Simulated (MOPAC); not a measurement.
# GaIBrF (SMILES [F][Ga]([Br])[I]) at PM6

Aim: the electrostatic solvation energy at fixed shape (COSMO, dmso) of GaIBrF at PM6, from 2 runs. 

The calculation is run with MOPAC 23.2.5.

### 1 Starting point

GaIBrF has 4 atoms, charge 0, and is taken as a singlet. SMILES: `[F][Ga]([Br])[I]`. Geometry: a GFN2-xTB relaxation, a rough one for these elements and not checked as a minimum.

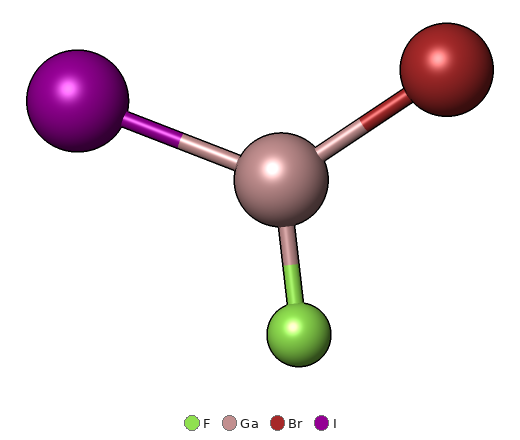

The structure, seen from a chosen angle (fluorine green, gallium pink, bromine red, iodine purple).

### 2 Energy and forces at PM6

Input file calc.mop:

```
PM6 1SCF BONDS GRADIENTS DISP AUX(PRECISION=6) THREADS=1
BrFGaI, PM6

F     -1.237330 1    -0.696480 1     1.196440 1
Ga    -0.036840 1    -0.060220 1     0.087340 1
Br     2.121780 1    -0.668810 1     0.457680 1
I     -0.847610 1     1.425510 1    -1.741460 1
```

Launch:

```sh
$ mopac calc.mop
```

calc.out, cut to the lines that bear on the results:

```text
MOPAC v23.2.5
PM6 CALCULATION RESULTS
[...]
           Empirical Formula: F Ga Br I  =     4 atoms
      MOLECULAR POINT GROUP   :   Cs
[...]
     SCF FIELD WAS ACHIEVED
[...]
                              SUM =        -91.65250 KCAL/MOL = FINAL HEAT OF FORMATION
          TOTAL ENERGY            =      -1010.32951 EV
          ELECTRONIC ENERGY       =      -1885.43263 EV
          CORE-CORE REPULSION     =        875.10312 EV
          COSMO AREA              =        137.68 SQUARE ANGSTROMS
          COSMO VOLUME            =        127.66 CUBIC ANGSTROMS
          GRADIENT NORM           =         23.25296          =       11.62648 PER ATOM
          IONIZATION POTENTIAL    =         10.782339 EV
          HOMO LUMO ENERGIES (EV) =        -10.782 -2.686
          NO. OF FILLED LEVELS    =         12
          MOLECULAR WEIGHT        =        295.5419         POINT GROUP:  Cs
[...]
                             CARTESIAN COORDINATES
   1    F       -1.237330000    -0.696480000     1.196440000
   2   Ga       -0.036840000    -0.060220000     0.087340000
   3   Br        2.121780000    -0.668810000     0.457680000
   4    I       -0.847610000     1.425510000    -1.741460000
           Empirical Formula: F Ga Br I  =     4 atoms
      MOLECULAR POINT GROUP   :   Cs
[...]
              NET ATOMIC CHARGES AND DIPOLE CONTRIBUTIONS
  ATOM NO.   TYPE          CHARGE      No. of ELECS.   s-Pop       p-Pop       d-Pop
    1          F          -0.290394        7.2904     1.96693     5.32346
    2         Ga           0.395869        2.6041     1.22076     1.38337
    3         Br          -0.080795        7.0808     1.97744     5.10009     0.00327
    4          I          -0.024679        7.0247     1.96196     5.06037     0.00235
 DIPOLE           X         Y         Z       TOTAL
 POINT-CHG.     0.933     0.948    -1.474     1.985
 HYBRID        -0.004    -0.045     0.061     0.076
 SUM            0.929     0.903    -1.413     1.917
[...]
 * JOB ENDED NORMALLY *
[...]
```

It took 0.04 s on 1 thread of Intel Xeon Platinum 8488C (Sapphire Rapids), shared host.

### 3 The energy at PM6 (COSMO dmso)

Input file mol.xyz:

```xyz
4
BrFGaI energy
F     -1.237330    -0.696480     1.196440
Ga    -0.036840    -0.060220     0.087340
Br     2.121780    -0.668810     0.457680
I     -0.847610     1.425510    -1.741460
```

Input file mol.mop:

```
PM6 MULLIK 1SCF BONDS EPS=46.8 THREADS=1 AUX(PRECISION=6)
BrFGaI energy

F  -1.23733 1 -0.69648 1  1.19644 1
Ga -0.03684 1 -0.06022 1  0.08734 1
Br  2.12178 1 -0.66881 1  0.45768 1
I  -0.84761 1  1.42551 1 -1.74146 1
```

Launch:

```sh
$ obabel mol.xyz -omop -xk "PM6 MULLIK 1SCF BONDS EPS=46.8 THREADS=1 AUX(PRECISION=6)" -O mol.mop
$ mopac mol.mop
```

mol.out, cut to the lines that bear on the results:

```text
MOPAC v23.2.5
PM6 CALCULATION RESULTS
[...]
           Empirical Formula: F Ga Br I  =     4 atoms
      MOLECULAR POINT GROUP   :   Cs
[...]
     SCF FIELD WAS ACHIEVED
[...]
          FINAL HEAT OF FORMATION =        -97.00401 KCAL/MOL =    -405.86477 KJ/MOL
          VAN DER WAALS AREA      =        137.68 SQUARE ANGSTROMS
          DIELECTRIC ENERGY       =         -0.25833 EV
          COSMO AREA              =        137.68 SQUARE ANGSTROMS
          COSMO VOLUME            =        127.66 CUBIC ANGSTROMS
          IONIZATION POTENTIAL    =         10.737748 EV
          HOMO LUMO ENERGIES (EV) =        -10.738 -2.504
          NO. OF FILLED LEVELS    =         12
          MOLECULAR WEIGHT        =        295.5419         POINT GROUP:  Cs
[...]
                             CARTESIAN COORDINATES
   1    F       -1.237330000    -0.696480000     1.196440000
   2   Ga       -0.036840000    -0.060220000     0.087340000
   3   Br        2.121780000    -0.668810000     0.457680000
   4    I       -0.847610000     1.425510000    -1.741460000
           Empirical Formula: F Ga Br I  =     4 atoms
      MOLECULAR POINT GROUP   :   Cs
[...]
              NET ATOMIC CHARGES AND DIPOLE CONTRIBUTIONS
  ATOM NO.   TYPE          CHARGE      No. of ELECS.   s-Pop       p-Pop       d-Pop
    1          F          -0.358267        7.3583     1.96528     5.39299
    2         Ga           0.482995        2.5170     1.20400     1.31300
    3         Br          -0.100273        7.1003     1.97745     5.11955     0.00327
    4          I          -0.024454        7.0245     1.96232     5.05975     0.00238
 DIPOLE           X         Y         Z       TOTAL
 POINT-CHG.     1.121     1.213    -1.872     2.497
 HYBRID        -0.050    -0.095     0.129     0.168
 SUM            1.071     1.118    -1.744     2.332
[...]
 * JOB ENDED NORMALLY *
[...]
```

It took 0.04 s on 1 thread of Intel Xeon Platinum 8488C (Sapphire Rapids), shared host.

### 4 Results

At PM6:

```
                                            quantity           value
                             gas phase: total energy    -37.12892 Eh
                            gas phase: dipole moment          1.92 D
                              gas phase: HOMO energy       -10.78 eV
                              gas phase: LUMO energy        -2.69 eV
                            gas phase: HOMO–LUMO gap         8.10 eV
gas phase: heat of formation at this unrelaxed shape  -91.7 kcal/mol
                 gas phase: largest force on an atom      0.666 eV/Å
                          COSMO, dmso: dipole moment          2.33 D
                            COSMO, dmso: HOMO energy       -10.74 eV
                            COSMO, dmso: LUMO energy        -2.50 eV
                          COSMO, dmso: HOMO–LUMO gap         8.23 eV
                      COSMO, dmso: heat of formation  -97.0 kcal/mol
    energy change from gas to solvent at fixed shape       -0.232 eV
```

**Reading.** The solvent model (COSMO, dmso) lowers the energy by 0.23 eV (−22.4 kJ/mol) at the same shape. It holds the electrostatic part alone, without cavity or dispersion terms. The largest force (gas phase) is 0.67 eV/Å: the shape isn't a stationary point for this species at this level.
